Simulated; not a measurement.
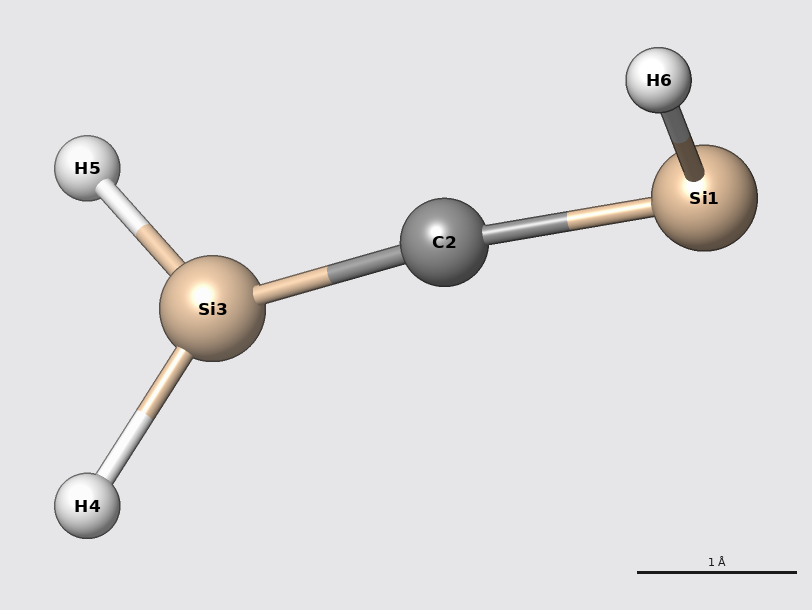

The view is orthographic, and the bar gives the scale. State: charge −1, singlet. The computed structure is the end point of a PBE0-D4/def2-TZVPD optimisation. No frequency run is at hand to confirm it as a minimum.

Write Cartesian coordinates in Å in the frame of the picture: x to the right, y up, z towards the viewer, origin at the mean of the atomic positions.

```xyz
6
CH3Si2
Si   2.13   0.33   0.59
C    0.50   0.05   0.09
Si  -0.96  -0.37  -0.65
H   -1.75  -1.61  -0.38
H   -1.75   0.52  -1.57
H    1.84   1.07   1.92
```

The PBE0-D4/def2-TZVPD run behind this (6 atoms in its input) needed 28 s (wall time) on 2 threads of Arm Neoverse V1. The host was shared, and the program was a development build.
